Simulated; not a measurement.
Sg²⁺ (Z = 106, 104 electrons); electrons: [Rn] 5f14 6d2 7s1 7p1 (high spin). Level of theory: scalar-relativistic Kohn-Sham, PBE, spin-polarised, spherical densities, finite nucleus. Computed with the in-house radial solver.

```
Z 106
configuration [Rn] 5f14 6d2 7s1 7p1 6f0 7d0
relativity scalar-relativistic
functional pbe,pbe
spin polarised
nucleus finite rms 5.9666 fm
c 137.035999084
```

The run was one of a batch (task.json lists them), launched with:
```bash
python run_ks.py task.json out
```

Wanted: the screened charge −r V(r) of the Kohn-Sham potential of spin up.

Close to the nucleus it reaches 106, near the nuclear charge 106; inside the finite nucleus, left of the plot, it would fall to zero. It falls through 54, midway between the nuclear and the ionic charge, at r = 0.14 bohr, and stands at 2.05 at the end of the plot (r = 11 bohr); the net charge is +2. The exact potential would level off one unit above the net charge.

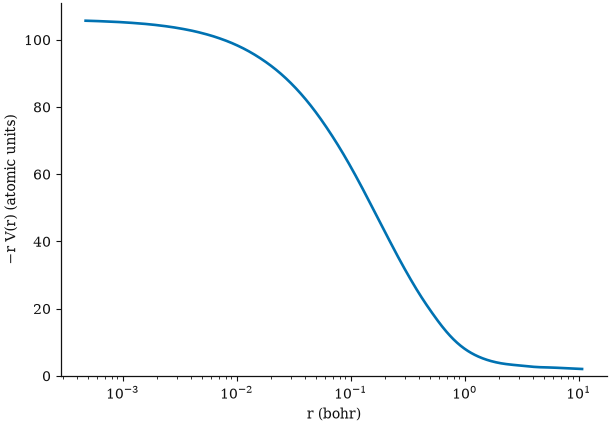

Timing: the run behind this took 0.37 s of wall time on one thread (processor not recorded).
